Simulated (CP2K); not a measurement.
**CHClFNOSi (SMILES O=C=N[SiH](F)Cl) at BLYP-D3(BJ)/DZVP-MOLOPT-SR-GTH (core potential)**

Aim: the vertical singlet–triplet gap of CHClFNOSi at BLYP-D3(BJ)/DZVP-MOLOPT-SR-GTH (core potential), from 2 runs. 

Program for the calculation: CP2K 2026.2.

1 further run of the same task is left out (set aside as unsound or not needed). Runs told in other sessions of the task aren't counted.

**1. Starting point**

CHClFNOSi: 7 atoms, total charge 0, spin state singlet. As SMILES, `O=C=N[SiH](F)Cl`. The coordinates come from a PBE0-D4/def2-TZVP relaxation. This is one conformer, not always the lowest.

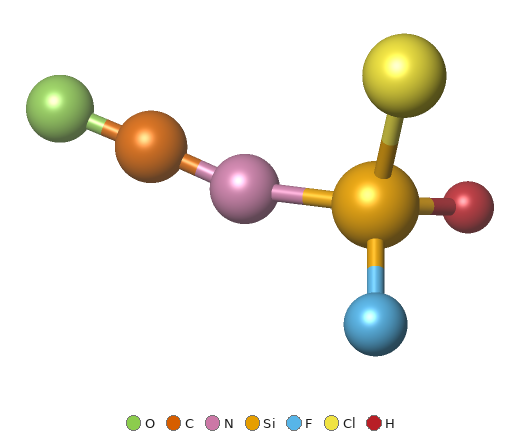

The structure, seen from a chosen angle (oxygen green, carbon orange, nitrogen pink, silicon amber, fluorine blue, chlorine yellow, hydrogen red).

**2. The energy at BLYP-D3(BJ)/DZVP-MOLOPT-SR-GTH (core potential)**

gas.inp reads:

```
&FORCE_EVAL
 METHOD Quickstep
 &DFT
  BASIS_SET_FILE_NAME BASIS_MOLOPT
  POTENTIAL_FILE_NAME GTH_POTENTIALS
  &QS
   METHOD GPW
   EPS_DEFAULT 1.0E-10
  &END QS
  &MGRID
   CUTOFF 400
   REL_CUTOFF 50
   NGRIDS 4
  &END MGRID
  # isolated system
  &POISSON
   PERIODIC NONE
   POISSON_SOLVER MULTIPOLE
  &END POISSON
  # self-consistent field
  &SCF
   SCF_GUESS ATOMIC
   EPS_SCF 1.0E-06
   MAX_SCF 40
   &OT
    MINIMIZER DIIS
    PRECONDITIONER FULL_ALL
   &END OT
   &OUTER_SCF
    EPS_SCF 1.0E-06
    MAX_SCF 8
   &END OUTER_SCF
  &END SCF
  &XC
   &XC_FUNCTIONAL BLYP
   &END XC_FUNCTIONAL
   &VDW_POTENTIAL
    POTENTIAL_TYPE PAIR_POTENTIAL
    &PAIR_POTENTIAL
     TYPE DFTD3(BJ)
     PARAMETER_FILE_NAME dftd3.dat
     REFERENCE_FUNCTIONAL BLYP
     R_CUTOFF 15
    &END PAIR_POTENTIAL
   &END VDW_POTENTIAL
  &END XC
  &PRINT
   &MOMENTS
    PERIODIC F
    REFERENCE COM
    MAX_MOMENT 1
   &END MOMENTS
   &MO_CUBES
    NLUMO 1
    NHOMO -1
    WRITE_CUBE F
   &END MO_CUBES
   &HIRSHFELD OFF
   &END HIRSHFELD
  &END PRINT
 &END DFT
 # atoms, cell and kinds
 &SUBSYS
  &CELL
   ABC 9.4 11.4 10.1
   PERIODIC NONE
  &END CELL
  &COORD
   O      0.815200    -2.357500     1.658700
   C      0.512200    -1.559700     0.874600
   N      0.199300    -0.771000     0.028300
   Si    -0.274200     0.722000    -0.596700
   F      0.917700     1.292700    -1.464400
   Cl    -0.652900     2.033600     0.904000
   H     -1.456100     0.571700    -1.450200
  &END COORD
  &TOPOLOGY
   &CENTER_COORDINATES
   &END CENTER_COORDINATES
  &END TOPOLOGY
  &KIND O
   BASIS_SET DZVP-MOLOPT-SR-GTH-q6
   POTENTIAL GTH-BLYP-q6
  &END KIND
  &KIND C
   BASIS_SET DZVP-MOLOPT-SR-GTH-q4
   POTENTIAL GTH-BLYP-q4
  &END KIND
  &KIND N
   BASIS_SET DZVP-MOLOPT-SR-GTH-q5
   POTENTIAL GTH-BLYP-q5
  &END KIND
  &KIND Si
   BASIS_SET DZVP-MOLOPT-SR-GTH-q4
   POTENTIAL GTH-BLYP-q4
  &END KIND
  &KIND F
   BASIS_SET DZVP-MOLOPT-SR-GTH-q7
   POTENTIAL GTH-BLYP-q7
  &END KIND
  &KIND Cl
   BASIS_SET DZVP-MOLOPT-SR-GTH-q7
   POTENTIAL GTH-BLYP-q7
  &END KIND
  &KIND H
   BASIS_SET DZVP-MOLOPT-SR-GTH-q1
   POTENTIAL GTH-BLYP-q1
  &END KIND
 &END SUBSYS
&END FORCE_EVAL

&GLOBAL
 PROJECT gas
 RUN_TYPE ENERGY
 PRINT_LEVEL MEDIUM
&END GLOBAL
```

Started as:

```console
$ OMP_NUM_THREADS=1 cp2k.psmp -i gas.inp -o gas.out
```

Log:

```text
CP2K| version string:                                       CP2K version 2026.2
[...]
 GLOBAL| Method name                                                        CP2K
[...]
 GLOBAL| Run type                                                         ENERGY
[...]
 DFT| Spin restricted Kohn-Sham (RKS) calculation                            RKS
 DFT| Multiplicity                                                             1
[...]
 DFT| Charge                                                                   0
[...]
 FUNCTIONAL| BECKE88:
 FUNCTIONAL| LYP:
[...]
 QS| Method:                                                                 GPW
[...]
 QS| Density cutoff [a.u.]:                                                200.0
[...]
 QS| Relative density cutoff [a.u.]:                                        25.0
[...]
                             - Atoms:                                          7
[...]
                             - Spherical basis functions:                     83
[...]
 Number of electrons:                                                         34
[...]
     1 OT DIIS     0.15E+00    1.3     0.20019226       -72.5563785466 -7.26E+01
[...]
    27 OT DIIS     0.15E+00    1.5     0.00000087       -75.4257599474 -8.42E-11
  *** SCF run converged in    27 steps ***
[...]
  Overlap energy of the core charge distribution:               0.00000409283318
  Self energy of the core charge distribution:               -190.02438078917945
  Core Hamiltonian energy:                                     52.33972776939309
  Hartree energy:                                              79.13596673231139
  Exchange-correlation energy:                                -16.86293880225530
  Dispersion energy:                                           -0.01413895049504
  Total energy:                                               -75.42575994739212
[...]
                     Mulliken Population Analysis
 #  Atom  Element  Kind  Atomic population                           Net charge
       1     O        1          6.106048                             -0.106048
       2     C        2          3.529516                              0.470484
       3     N        3          5.414266                             -0.414266
       4     Si       4          3.574873                              0.425127
       5     F        5          7.303822                             -0.303822
       6     Cl       6          7.117791                             -0.117791
       7     H        7          0.953684                              0.046316
 # Total charge                             34.000000                  0.000000
[...]
  Dipole moment [Debye]
    X= -0.1092070E+01 Y=  0.1274310E+00 Z= -0.4486720E+00  Total=      1.1875026
[...]
 HOMO - LUMO gap [eV] :    6.723732
 ENERGY| Total FORCE_EVAL ( QS ) energy [hartree]            -75.425759947392123
[...]
```

It took 41 s on 1 thread of Intel Xeon 6975P-C (Granite Rapids), shared host; peak memory 0.95 GiB.

**3. The triplet at the same level**

qs.inp reads:

```
&GLOBAL
  PROJECT qs
  RUN_TYPE ENERGY
  PRINT_LEVEL MEDIUM
&END GLOBAL

&FORCE_EVAL
  METHOD QUICKSTEP
  &DFT
    BASIS_SET_FILE_NAME BASIS_MOLOPT
    POTENTIAL_FILE_NAME GTH_POTENTIALS
    CHARGE 0
    MULTIPLICITY 3
    LSD T
    &QS
      METHOD GPW
      EPS_DEFAULT 1.0E-10
    &END QS
    &MGRID
      CUTOFF 400
      REL_CUTOFF 50
      NGRIDS 4
    &END MGRID
    &POISSON
      PERIODIC NONE
      POISSON_SOLVER MULTIPOLE
    &END POISSON
    # self-consistent field
    &SCF
      SCF_GUESS ATOMIC
      EPS_SCF 1.0E-06
      MAX_SCF 40
      &OT ON
        MINIMIZER DIIS
        PRECONDITIONER FULL_SINGLE_INVERSE
      &END OT
      &OUTER_SCF
        EPS_SCF 1.0E-06
        MAX_SCF 8
      &END OUTER_SCF
    &END SCF
    &XC
      &XC_FUNCTIONAL BLYP
      &END XC_FUNCTIONAL
      &VDW_POTENTIAL
        POTENTIAL_TYPE PAIR_POTENTIAL
        &PAIR_POTENTIAL
          TYPE DFTD3(BJ)
          PARAMETER_FILE_NAME dftd3.dat
          REFERENCE_FUNCTIONAL BLYP
          R_CUTOFF 15
        &END PAIR_POTENTIAL
      &END VDW_POTENTIAL
    &END XC
    &PRINT
      &MOMENTS
        PERIODIC F
        REFERENCE COM
        MAX_MOMENT 1
      &END MOMENTS
      &MO_CUBES
        NLUMO 3
        NHOMO -1
        WRITE_CUBE F
      &END MO_CUBES
      &HIRSHFELD OFF
      &END HIRSHFELD
    &END PRINT
  &END DFT
  &SUBSYS
    &CELL
      ABC [angstrom] 9.4 11.4 10.1
      PERIODIC NONE
    &END CELL
    &COORD
      UNIT bohr
      O      1.5405047    -4.4550293     3.1344887
      C      0.9679177    -2.9474058     1.6527545
      N      0.3766224    -1.4569788     0.0534792
      Si    -0.5181629     1.3643823    -1.1275996
      F      1.7342017     2.4428490    -2.7673149
      Cl    -1.2338022     3.8429470     1.7083124
      H     -2.7516302     1.0803564    -2.7404808
    &END COORD
    &TOPOLOGY
      &CENTER_COORDINATES
      &END CENTER_COORDINATES
    &END TOPOLOGY
    &KIND O
      BASIS_SET DZVP-MOLOPT-SR-GTH-q6
      POTENTIAL GTH-BLYP-q6
    &END KIND
    &KIND C
      BASIS_SET DZVP-MOLOPT-SR-GTH-q4
      POTENTIAL GTH-BLYP-q4
    &END KIND
    &KIND N
      BASIS_SET DZVP-MOLOPT-SR-GTH-q5
      POTENTIAL GTH-BLYP-q5
    &END KIND
    &KIND Si
      BASIS_SET DZVP-MOLOPT-SR-GTH-q4
      POTENTIAL GTH-BLYP-q4
    &END KIND
    &KIND F
      BASIS_SET DZVP-MOLOPT-SR-GTH-q7
      POTENTIAL GTH-BLYP-q7
    &END KIND
    &KIND Cl
      BASIS_SET DZVP-MOLOPT-SR-GTH-q7
      POTENTIAL GTH-BLYP-q7
    &END KIND
    &KIND H
      BASIS_SET DZVP-MOLOPT-SR-GTH-q1
      POTENTIAL GTH-BLYP-q1
    &END KIND
  &END SUBSYS
&END FORCE_EVAL
```

Started as:

```console
$ OMP_NUM_THREADS=1 cp2k.psmp -i qs.inp > qs.out 2>&1
```

Log, shortened:

```text
CP2K| version string:                                       CP2K version 2026.2
[...]
 GLOBAL| Method name                                                        CP2K
[...]
 GLOBAL| Run type                                                         ENERGY
[...]
 DFT| Spin unrestricted (spin-polarized) Kohn-Sham calculation               UKS
 DFT| Multiplicity                                                             3
[...]
 DFT| Charge                                                                   0
[...]
 FUNCTIONAL| BECKE88:
 FUNCTIONAL| LYP:
[...]
 QS| Method:                                                                 GPW
[...]
 QS| Density cutoff [a.u.]:                                                200.0
[...]
 QS| Relative density cutoff [a.u.]:                                        25.0
[...]
                             - Atoms:                                          7
[...]
                             - Spherical basis functions:                     83
[...]
 Number of electrons:                                                         18
[...]
     1 OT DIIS     0.80E-01    2.5     0.07163733       -72.6015843805 -7.26E+01
[...]
    25 OT DIIS     0.80E-01    3.2     0.00000082       -75.1972984425 -1.61E-09
  *** SCF run converged in    25 steps ***
[...]
  Overlap energy of the core charge distribution:               0.00000409283280
  Self energy of the core charge distribution:               -190.02438078917945
  Core Hamiltonian energy:                                     52.66199563822988
  Hartree energy:                                              79.05735372855776
  Exchange-correlation energy:                                -16.87813216232940
  Dispersion energy:                                           -0.01413895065649
  Total energy:                                               -75.19729844254489
[...]
                     Mulliken Population Analysis
 #  Atom  Element  Kind  Atomic population (alpha,beta) Net charge  Spin moment
       1     O        1         3.271477     2.797895    -0.069371     0.473582
       2     C        2         2.048247     1.549442     0.402311     0.498806
       3     N        3         2.930170     2.387247    -0.317417     0.542922
[...]
  Dipole moment [Debye]
    X= -0.7276891E+00 Y= -0.6117441E-01 Z= -0.8375007E-02  Total=      0.7303040
[...]
 HOMO - LUMO gap [eV] :    0.791726
 ENERGY| Total FORCE_EVAL ( QS ) energy [hartree]            -75.197298442544891
[...]
```

Wall time 5.3 min (1 thread of Intel Xeon 6975P-C (Granite Rapids), shared host); peak memory 1.2 GiB.

**4. Summary of results**

Level: BLYP-D3(BJ)/DZVP-MOLOPT-SR-GTH (core potential).

| quantity | value |
| --- | --- |
| singlet: total energy | -75.42576 Eh |
| singlet: dipole moment | 1.19 D |
| singlet: HOMO energy | -7.81 eV |
| singlet: LUMO energy | -1.09 eV |
| singlet: HOMO–LUMO gap | 6.72 eV |
| singlet: dispersion energy | -37.12 kJ/mol |
| triplet: total energy | -75.19730 Eh |
| triplet: dipole moment | 0.73 D |
| triplet: HOMO energy (highest over α and β) | -1.73 eV |
| triplet: dispersion energy | -37.12 kJ/mol |
| triplet: ⟨S²⟩ | 2.005 |
| vertical energy of the triplet above the singlet | 6.217 eV |

**Reading.** At this shape the triplet lies 6.22 eV (143 kcal/mol) above the singlet.
